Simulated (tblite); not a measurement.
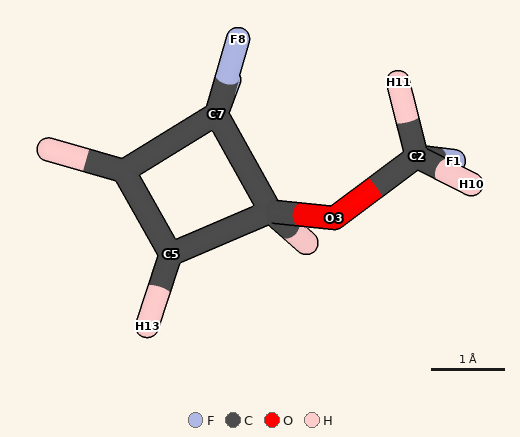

*The structure as given in the input (stick view, seen at a tilt; atoms are numbered from 1 in the order of the input).*

# Geometry relaxation of C₅H₅F₃O

System: C₅H₅F₃O.
Method: GFN2-xTB geometry optimisation, gas phase (tblite 0.8.0).

It belongs to a series of runs on one base structure; here: ring closed by a new C-C bond.

**Input**
```
{"job": {"kind": "relax", "xc": "GFN2-xTB", "basis": "xTB"}, "charge": 0, "multiplicity": 1}
F      2.319800     0.287600    -0.966400
C      2.036500     0.611300     0.315400
O      1.079100    -0.309700     0.810800
C      0.004400    -0.614400    -0.131300
C     -1.192500    -1.259900     0.562300
C     -2.053900    -0.303600     0.152200
C     -0.986200     0.520000    -0.564400
F     -0.709400     1.757100    -0.064300
F     -1.112500     0.673800    -1.900000
H      2.953300     0.505400     0.916200
H      1.670400     1.632300     0.376500
H      0.394600    -1.200400    -0.969300
H     -1.297400    -2.165900     1.150400
H     -3.107000    -0.134000     0.289700
```

The first line tells a small driver script what to run in tblite; the rest is the geometry in Å.

Command:
```bash
OMP_NUM_THREADS=1 python <driver script> task.json out
```

**Output**
```
step      E/eV     max force
  0    -855.84904    1.561
  1    -855.92685    0.948
  2    -855.95366    0.473
  3    -855.96687    0.352
  4    -855.98000    0.222
  5    -855.98360    0.164
  6    -855.98971    0.161
  7    -855.99165    0.118
  8    -855.99299    0.089
  9    -855.99391    0.093
 10    -855.99515    0.101
 11    -855.99673    0.130
 12    -855.99905    0.134
 13    -856.00226    0.174
 14    -856.00670    0.239
 15    -856.01227    0.243
 16    -856.01850    0.229
 17    -856.02467    0.217
 18    -856.02991    0.180
 19    -856.03379    0.185
 20    -856.03688    0.159
 21    -856.04008    0.193
 22    -856.04174    0.287
 23    -856.04637    0.170
 24    -856.04932    0.128
 25    -856.05380    0.123
 26    -856.05539    0.131
 27    -856.06014    0.167
 28    -856.06306    0.147
 29    -856.06707    0.144
 30    -856.07064    0.163
 31    -856.07254    0.225
 32    -856.07558    0.127
 33    -856.07660    0.102
 34    -856.07759    0.081
 35    -856.07846    0.085
 36    -856.07985    0.093
 37    -856.08104    0.102
 38    -856.08201    0.084
 39    -856.08274    0.058
 40    -856.08336    0.065
 41    -856.08372    0.044
 42    -856.08389    0.027
 43    -856.08399    0.024
 44    -856.08408    0.023
 45    -856.08417    0.031
 46    -856.08425    0.027
 47    -856.08435    0.031
 48    -856.08445    0.023
 49    -856.08454    0.021
 50    -856.08461    0.021
 51    -856.08467    0.021
 52    -856.08474    0.020
 53    -856.08482    0.020
 54    -856.08490    0.024
 55    -856.08499    0.020
 56    -856.08509    0.027
 57    -856.08519    0.030
 58    -856.08526    0.022
 59    -856.08530    0.018
 60    -856.08534    0.018
 61    -856.08537    0.017
 62    -856.08541    0.018
 63    -856.08544    0.013
 64    -856.08547    0.013
 65    -856.08549    0.013
 66    -856.08551    0.010
 67    -856.08552    0.007
```

**Trajectory as extended XYZ (Å, eV, eV/Å), 16 of the 68 frames kept, from step=0 to step=67**
```
14
Properties=species:S:1:pos:R:3:forces:R:3 step=0 energy=-855.84904
F     2.3198    0.2876   -0.9664    0.2950   0.2190  -0.2620
C     2.0365    0.6113    0.3154   -0.5610  -0.9980   0.5860
O     1.0791   -0.3097    0.8108   -0.4510   0.3580  -1.1470
C     0.0044   -0.6144   -0.1313    0.7890  -0.2890   1.3160
C    -1.1925   -1.2599    0.5623   -0.4670   1.0730  -0.5960
C    -2.0539   -0.3036    0.1522    0.6970  -0.3690   0.2940
C    -0.9862    0.5200   -0.5644    0.0280  -0.4910   0.6500
F    -0.7094    1.7571   -0.0643   -0.2290  -0.3240  -0.1190
F    -1.1125    0.6738   -1.9000   -0.0860   0.0450   0.0520
H     2.9533    0.5054    0.9162   -0.1940  -0.1570  -0.0420
H     1.6704    1.6323    0.3765   -0.1340   0.3360  -0.2750
H     0.3946   -1.2004   -0.9693    0.0770   0.1590  -0.0560
H    -1.2974   -2.1659    1.1504    0.1460   0.4340  -0.2870
H    -3.1070   -0.1340    0.2897    0.0910   0.0040  -0.1130
14
Properties=species:S:1:pos:R:3:forces:R:3 step=4 energy=-855.98000
F     2.3435    0.3065   -0.9737    0.0890   0.0370  -0.0360
C     2.0113    0.5914    0.3196    0.0300  -0.0730  -0.0070
O     1.0643   -0.3069    0.7913    0.0490   0.0110  -0.0430
C     0.0222   -0.6272   -0.1016    0.0710   0.1130   0.0330
C    -1.1907   -1.2369    0.5557    0.0360  -0.0810   0.0580
C    -2.0417   -0.2967    0.1606   -0.0750   0.0790   0.0120
C    -0.9744    0.4999   -0.5427   -0.0500   0.0960   0.0270
F    -0.7266    1.7393   -0.0633   -0.0020   0.0750   0.1400
F    -1.1171    0.6664   -1.8794   -0.0070  -0.0940  -0.0520
H     2.9277    0.4835    0.9174   -0.1690  -0.1250   0.0720
H     1.6664    1.6337    0.3519   -0.0930   0.0370  -0.1420
H     0.3984   -1.1858   -0.9650    0.0790  -0.0190  -0.0680
H    -1.2883   -2.1335    1.1295    0.0260  -0.0930   0.0800
H    -3.0956   -0.1341    0.2775    0.0160   0.0350  -0.0750
14
Properties=species:S:1:pos:R:3:forces:R:3 step=9 energy=-855.99391
F     2.3682    0.3116   -0.9785    0.0660  -0.0570   0.0310
C     2.0090    0.5902    0.3113    0.0200  -0.0040  -0.0160
O     1.0687   -0.3083    0.7814    0.0020  -0.0220   0.0210
C     0.0239   -0.6214   -0.1012   -0.0330  -0.0060  -0.0220
C    -1.1874   -1.2384    0.5608   -0.0120   0.0050  -0.0110
C    -2.0396   -0.2941    0.1685    0.0000  -0.0140   0.0020
C    -0.9760    0.5081   -0.5330   -0.0020  -0.0420   0.0130
F    -0.7335    1.7477   -0.0437   -0.0250  -0.0390  -0.0380
F    -1.1183    0.6542   -1.8746    0.0000   0.0670   0.0650
H     2.8993    0.4606    0.9375   -0.0070   0.0760   0.0210
H     1.6518    1.6311    0.3195    0.0080  -0.0170  -0.0360
H     0.4076   -1.1768   -0.9683   -0.0450   0.0300  -0.0240
H    -1.2798   -2.1384    1.1371    0.0240   0.0250  -0.0090
H    -3.0947   -0.1264    0.2612    0.0040  -0.0030   0.0020
14
Properties=species:S:1:pos:R:3:forces:R:3 step=13 energy=-856.00226
F     2.4220    0.2756   -0.9666    0.0680  -0.0350   0.0820
C     2.0161    0.5860    0.3029   -0.0540  -0.0530   0.0500
O     1.0745   -0.3161    0.7659    0.0120  -0.0140   0.0750
C     0.0161   -0.6204   -0.1059    0.1010   0.0320   0.0300
C    -1.1886   -1.2463    0.5613    0.0430   0.0470   0.0020
C    -2.0445   -0.3025    0.1750   -0.0130   0.0520  -0.0450
C    -0.9842    0.5067   -0.5195   -0.0010   0.0870  -0.0580
F    -0.7464    1.7480   -0.0368    0.0060   0.0180   0.1730
F    -1.1204    0.6792   -1.8558   -0.0690  -0.0530  -0.1340
H     2.8817    0.4872    0.9724   -0.0490   0.0720  -0.0840
H     1.6406    1.6203    0.2727    0.0330  -0.0280  -0.0610
H     0.3919   -1.1560   -0.9858   -0.0270  -0.0580  -0.0600
H    -1.2615   -2.1417    1.1470   -0.0240   0.0090  -0.0360
H    -3.0980   -0.1206    0.2510   -0.0260  -0.0750   0.0670
14
Properties=species:S:1:pos:R:3:forces:R:3 step=18 energy=-856.02991
F     2.6150    0.1408   -0.8778   -0.0530  -0.0350   0.0520
C     2.0261    0.5607    0.2905    0.0700   0.0710  -0.0450
O     1.0899   -0.3431    0.7375   -0.0490   0.0950  -0.0800
C     0.0128   -0.6053   -0.1248   -0.0830   0.0530  -0.0740
C    -1.1780   -1.2410    0.5573   -0.0220   0.0060  -0.0540
C    -2.0532   -0.3114    0.1750    0.0220   0.0020   0.0180
C    -1.0050    0.5314   -0.5006   -0.0190  -0.0340   0.0460
F    -0.7867    1.7487    0.0542    0.0200  -0.0410  -0.0780
F    -1.1553    0.7420   -1.8349    0.0380   0.0810   0.1340
H     2.8130    0.6078    1.0498    0.0030  -0.0370   0.0460
H     1.6185    1.5635    0.0928   -0.0290  -0.0540  -0.0820
H     0.3331   -1.1133   -1.0470    0.1170  -0.0500   0.1270
H    -1.2194   -2.1350    1.1501   -0.0740   0.0320  -0.0720
H    -3.1113   -0.1464    0.2556    0.0590  -0.0890   0.0620
14
Properties=species:S:1:pos:R:3:forces:R:3 step=22 energy=-856.04174
F     2.7184    0.0517   -0.8118   -0.0690   0.0840   0.1330
C     2.0399    0.5568    0.2765   -0.0130  -0.0110  -0.0460
O     1.0858   -0.3318    0.7135   -0.0230   0.0690   0.1530
C     0.0045   -0.5875   -0.1456    0.1050  -0.1060   0.1040
C    -1.1722   -1.2380    0.5418    0.0100  -0.0670   0.0070
C    -2.0569   -0.3144    0.1787   -0.0270  -0.0260   0.0210
C    -1.0209    0.5451   -0.4845    0.0300   0.0520  -0.0440
F    -0.8012    1.7459    0.0990    0.0540   0.0650   0.0310
F    -1.1713    0.7998   -1.8052   -0.0330   0.0720  -0.1030
H     2.7684    0.6723    1.0968   -0.1790   0.0000  -0.2240
H     1.6051    1.5206   -0.0366    0.1970  -0.0580  -0.0280
H     0.3298   -1.1055   -1.0566    0.0660   0.0170  -0.0320
H    -1.2169   -2.1284    1.1315   -0.0140  -0.1300  -0.0050
H    -3.1132   -0.1867    0.2802   -0.1060   0.0380   0.0330
14
Properties=species:S:1:pos:R:3:forces:R:3 step=27 energy=-856.06014
F     2.7486   -0.0060   -0.7695   -0.1150  -0.0530   0.0790
C     2.0314    0.5563    0.2626    0.0570   0.0400   0.0000
O     1.0600   -0.2943    0.7346    0.0200   0.0450   0.0100
C     0.0049   -0.5911   -0.1417   -0.0110   0.1050  -0.0510
C    -1.1769   -1.2530    0.5287    0.0140   0.0110  -0.0380
C    -2.0598   -0.3199    0.1812   -0.0020   0.0160   0.0080
C    -1.0225    0.5551   -0.4816   -0.0580  -0.0730   0.0570
F    -0.7858    1.7480    0.1228   -0.0060  -0.1240  -0.0040
F    -1.1843    0.8500   -1.7977    0.0190  -0.1050   0.1280
H     2.7291    0.7134    1.0930   -0.0020   0.0370  -0.0440
H     1.6381    1.5087   -0.1237    0.0170  -0.0450  -0.0090
H     0.3684   -1.1007   -1.0441   -0.0150   0.0390  -0.0070
H    -1.2322   -2.1600    1.0999    0.0220   0.0160  -0.0740
H    -3.1196   -0.2069    0.3134    0.0600   0.0910  -0.0550
14
Properties=species:S:1:pos:R:3:forces:R:3 step=31 energy=-856.07254
F     2.7911   -0.1272   -0.6801   -0.1030   0.0950   0.1560
C     2.0308    0.5591    0.2464    0.0540   0.0030  -0.0440
O     1.0317   -0.2432    0.7467    0.0350   0.1050   0.0060
C    -0.0015   -0.5742   -0.1473    0.1040  -0.0720   0.0640
C    -1.1768   -1.2690    0.5049    0.0590  -0.0140  -0.0430
C    -2.0636   -0.3300    0.1855   -0.0130  -0.0510   0.0930
C    -1.0365    0.5551   -0.4576    0.0470   0.0700   0.0150
F    -0.7787    1.7211    0.1812   -0.0460   0.1210   0.0200
F    -1.2070    0.8831   -1.7594   -0.0090  -0.0130  -0.0740
H     2.6792    0.8081    1.0972    0.0000  -0.0390  -0.1410
H     1.6791    1.4732   -0.2672   -0.0130  -0.2120   0.0740
H     0.3928   -1.0611   -1.0451   -0.0050  -0.0150  -0.0780
H    -1.2273   -2.1963    1.0405    0.0240  -0.0060  -0.0230
H    -3.1139   -0.1989    0.3322   -0.1330   0.0290  -0.0260
14
Properties=species:S:1:pos:R:3:forces:R:3 step=36 energy=-856.07985
F     2.7944   -0.1548   -0.6524   -0.0240   0.0070   0.0200
C     2.0327    0.5564    0.2455   -0.0050  -0.0290   0.0030
O     1.0251   -0.2253    0.7583    0.0380  -0.0810   0.0160
C     0.0048   -0.5710   -0.1442   -0.0330   0.0860   0.0090
C    -1.1721   -1.2742    0.4953   -0.0070   0.0160   0.0170
C    -2.0630   -0.3307    0.1966    0.0030   0.0240  -0.0360
C    -1.0355    0.5629   -0.4471   -0.0570   0.0030   0.0010
F    -0.7901    1.7349    0.1905   -0.0200  -0.0170  -0.0650
F    -1.2118    0.8828   -1.7537    0.0070  -0.0030   0.0450
H     2.6821    0.8265    1.0857   -0.0120   0.0050  -0.0490
H     1.6730    1.4455   -0.2942    0.0150  -0.0270   0.0040
H     0.3987   -1.0497   -1.0514    0.0090   0.0530   0.0630
H    -1.2185   -2.2081    1.0200    0.0130  -0.0070  -0.0290
H    -3.1204   -0.1957    0.3290    0.0740  -0.0310   0.0000
14
Properties=species:S:1:pos:R:3:forces:R:3 step=40 energy=-856.08336
F     2.8036   -0.1924   -0.6201   -0.0070  -0.0170  -0.0300
C     2.0315    0.5471    0.2447    0.0290  -0.0020  -0.0190
O     1.0225   -0.2220    0.7719    0.0250   0.0190  -0.0080
C     0.0038   -0.5559   -0.1369    0.0240  -0.0180   0.0310
C    -1.1693   -1.2749    0.4883    0.0150   0.0080  -0.0010
C    -2.0613   -0.3300    0.1997   -0.0180  -0.0310   0.0000
C    -1.0419    0.5727   -0.4365    0.0190   0.0060   0.0020
F    -0.8055    1.7487    0.1924    0.0000   0.0280   0.0100
F    -1.2187    0.8888   -1.7429   -0.0040  -0.0110  -0.0320
H     2.6803    0.8541    1.0704   -0.0270   0.0000   0.0280
H     1.6712    1.4127   -0.3313    0.0130  -0.0140   0.0110
H     0.4071   -1.0244   -1.0435    0.0040   0.0330   0.0020
H    -1.2080   -2.2214    0.9906   -0.0110   0.0100  -0.0070
H    -3.1161   -0.2036    0.3309   -0.0620  -0.0120   0.0140
14
Properties=species:S:1:pos:R:3:forces:R:3 step=45 energy=-856.08417
F     2.8050   -0.2020   -0.6182    0.0120  -0.0090  -0.0010
C     2.0356    0.5444    0.2422   -0.0110  -0.0020   0.0100
O     1.0246   -0.2182    0.7745   -0.0070  -0.0070   0.0110
C     0.0050   -0.5524   -0.1324   -0.0050   0.0190  -0.0030
C    -1.1688   -1.2741    0.4874    0.0050  -0.0020  -0.0020
C    -2.0636   -0.3313    0.1999    0.0000   0.0000   0.0080
C    -1.0427    0.5755   -0.4330   -0.0220   0.0030   0.0020
F    -0.8099    1.7542    0.1928   -0.0080  -0.0060  -0.0040
F    -1.2192    0.8866   -1.7417    0.0060  -0.0060  -0.0010
H     2.6767    0.8584    1.0711    0.0210  -0.0110  -0.0030
H     1.6747    1.4046   -0.3391    0.0120   0.0260  -0.0120
H     0.4107   -1.0131   -1.0416   -0.0060   0.0050  -0.0030
H    -1.2079   -2.2235    0.9836   -0.0080   0.0010   0.0030
H    -3.1208   -0.2094    0.3326    0.0110  -0.0110  -0.0060
14
Properties=species:S:1:pos:R:3:forces:R:3 step=49 energy=-856.08454
F     2.8014   -0.2028   -0.6226   -0.0020  -0.0140   0.0080
C     2.0376    0.5434    0.2438    0.0070   0.0090  -0.0090
O     1.0246   -0.2163    0.7770    0.0050   0.0140  -0.0070
C     0.0040   -0.5483   -0.1301    0.0070  -0.0090   0.0060
C    -1.1691   -1.2735    0.4878    0.0070   0.0010   0.0030
C    -2.0650   -0.3316    0.2012    0.0030  -0.0120  -0.0080
C    -1.0458    0.5764   -0.4320    0.0120  -0.0030  -0.0060
F    -0.8153    1.7577    0.1883   -0.0130   0.0080   0.0010
F    -1.2164    0.8790   -1.7435   -0.0180   0.0110  -0.0030
H     2.6857    0.8521    1.0696    0.0010  -0.0180   0.0040
H     1.6811    1.4083   -0.3346    0.0000   0.0090   0.0040
H     0.4099   -1.0056   -1.0413   -0.0070  -0.0020   0.0080
H    -1.2108   -2.2231    0.9833    0.0080  -0.0010   0.0010
H    -3.1226   -0.2163    0.3310   -0.0100   0.0060  -0.0020
14
Properties=species:S:1:pos:R:3:forces:R:3 step=54 energy=-856.08490
F     2.7969   -0.2111   -0.6225   -0.0010   0.0060  -0.0160
C     2.0420    0.5444    0.2430   -0.0020  -0.0160   0.0120
O     1.0240   -0.2070    0.7789   -0.0120  -0.0050   0.0080
C     0.0043   -0.5442   -0.1269   -0.0050   0.0130  -0.0080
C    -1.1678   -1.2732    0.4890    0.0050   0.0040   0.0000
C    -2.0661   -0.3345    0.1995   -0.0040   0.0020   0.0070
C    -1.0483    0.5768   -0.4321   -0.0230   0.0060  -0.0020
F    -0.8251    1.7613    0.1851   -0.0040  -0.0060   0.0040
F    -1.2206    0.8765   -1.7443   -0.0050   0.0050  -0.0050
H     2.6946    0.8426    1.0690    0.0000   0.0070   0.0040
H     1.6907    1.4139   -0.3325    0.0170  -0.0110   0.0000
H     0.4094   -1.0002   -1.0386    0.0120  -0.0120   0.0010
H    -1.2102   -2.2246    0.9814    0.0160   0.0070   0.0040
H    -3.1246   -0.2215    0.3286    0.0050   0.0000  -0.0090
14
Properties=species:S:1:pos:R:3:forces:R:3 step=58 energy=-856.08526
F     2.7919   -0.2177   -0.6267   -0.0070  -0.0010   0.0110
C     2.0470    0.5416    0.2448   -0.0020   0.0070  -0.0020
O     1.0216   -0.1991    0.7815    0.0010  -0.0040  -0.0080
C     0.0035   -0.5374   -0.1258    0.0000  -0.0090  -0.0040
C    -1.1655   -1.2703    0.4909   -0.0020  -0.0030  -0.0130
C    -2.0679   -0.3368    0.1980   -0.0020  -0.0040   0.0070
C    -1.0549    0.5786   -0.4337    0.0100  -0.0040  -0.0020
F    -0.8383    1.7643    0.1827    0.0050   0.0020   0.0020
F    -1.2284    0.8756   -1.7464    0.0000   0.0060  -0.0020
H     2.7043    0.8327    1.0700   -0.0010  -0.0080  -0.0030
H     1.7046    1.4162   -0.3280    0.0020  -0.0010  -0.0020
H     0.4109   -0.9979   -1.0346    0.0060   0.0130   0.0020
H    -1.2030   -2.2227    0.9817    0.0120   0.0090   0.0130
H    -3.1265   -0.2276    0.3234   -0.0220  -0.0030   0.0000
14
Properties=species:S:1:pos:R:3:forces:R:3 step=63 energy=-856.08544
F     2.7918   -0.2261   -0.6220    0.0010   0.0020   0.0000
C     2.0489    0.5405    0.2447   -0.0010  -0.0070   0.0000
O     1.0198   -0.1950    0.7814   -0.0080   0.0080   0.0030
C     0.0025   -0.5346   -0.1268    0.0000   0.0070  -0.0020
C    -1.1651   -1.2701    0.4887    0.0080   0.0010   0.0100
C    -2.0702   -0.3382    0.1977    0.0030  -0.0060  -0.0060
C    -1.0581    0.5796   -0.4338   -0.0080   0.0020   0.0000
F    -0.8431    1.7647    0.1845    0.0040  -0.0020   0.0000
F    -1.2329    0.8788   -1.7458    0.0030   0.0030  -0.0010
H     2.7061    0.8303    1.0705   -0.0060  -0.0010  -0.0050
H     1.7121    1.4148   -0.3323    0.0000  -0.0080   0.0050
H     0.4133   -0.9924   -1.0350   -0.0030   0.0040  -0.0090
H    -1.1957   -2.2200    0.9845   -0.0050   0.0000   0.0050
H    -3.1302   -0.2327    0.3216    0.0130  -0.0030  -0.0010
14
Properties=species:S:1:pos:R:3:forces:R:3 step=67 energy=-856.08552
F     2.7936   -0.2322   -0.6178   -0.0050   0.0020   0.0010
C     2.0499    0.5387    0.2445    0.0010   0.0030   0.0000
O     1.0177   -0.1917    0.7814    0.0020   0.0000  -0.0030
C     0.0020   -0.5318   -0.1279    0.0010  -0.0020   0.0000
C    -1.1635   -1.2693    0.4890    0.0010  -0.0020  -0.0020
C    -2.0707   -0.3401    0.1963    0.0040   0.0010   0.0050
C    -1.0607    0.5806   -0.4339    0.0060  -0.0020  -0.0030
F    -0.8458    1.7647    0.1864   -0.0040   0.0000   0.0000
F    -1.2353    0.8818   -1.7455    0.0010   0.0030  -0.0020
H     2.7059    0.8301    1.0704   -0.0010   0.0000   0.0020
H     1.7160    1.4118   -0.3357    0.0020  -0.0030  -0.0020
H     0.4130   -0.9878   -1.0372   -0.0030   0.0030   0.0020
H    -1.1923   -2.2182    0.9867   -0.0020  -0.0010   0.0020
H    -3.1304   -0.2371    0.3211   -0.0020   0.0000  -0.0010
```

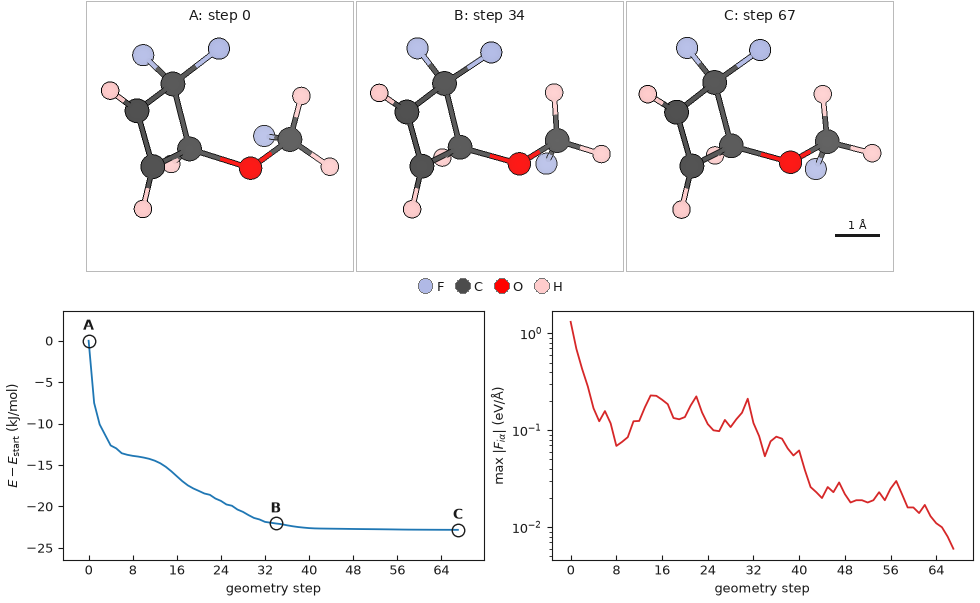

*Frames of the relaxation (ball-and-stick view, seen at a tilt) above the curves, on which the letters mark them (steps are counted from 0).*

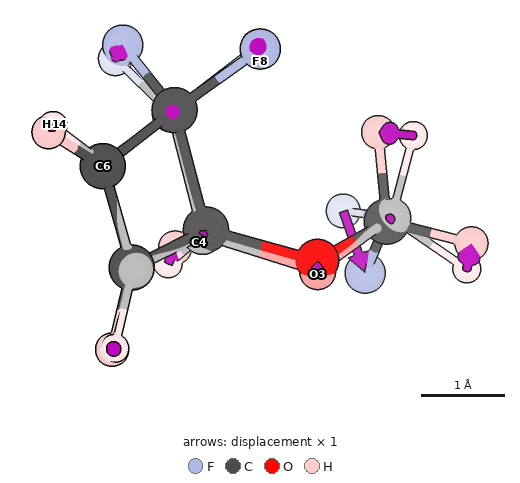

*Start (faint) and end (solid) with the displacements as pink arrows, at true length (ball-and-stick view, seen at a tilt). The two geometries are laid on each other by the best rigid fit.*

The largest move after the best rigid fit is that of F1, 0.80 Å. By element the largest moves are F 0.80 Å, H 0.75 Å, C 0.16 Å, O 0.14 Å. Distances before and after: O3–C4 1.461 → 1.405 Å, C2–O3 1.418 → 1.374 Å, F1–C2 1.352 → 1.375 Å, C6–C7 1.527 → 1.505 Å. Among the angles that change: F1–C2–H11 110.4° → 106.2°, O3–C4–C7 119.5° → 116.4°, C4–C5–H13 132.5° → 130.0°. After 67 geometry steps the energy has fallen by 22.8 kJ/mol. Largest force component: 1.3 eV/Å at the start, 0.006 eV/Å at the end. (Atoms are counted from 1 in the order of the input.)

**Summary**

```tsv
quantity	value
outcome	converged
total energy	−856.0855 eV
hardware	1 CPU thread, shared host
wall time	0.82 s
peak memory	0.18 GiB
```

Hardware: one thread of Intel Xeon at 2.7 GHz. The machine was shared with other jobs.
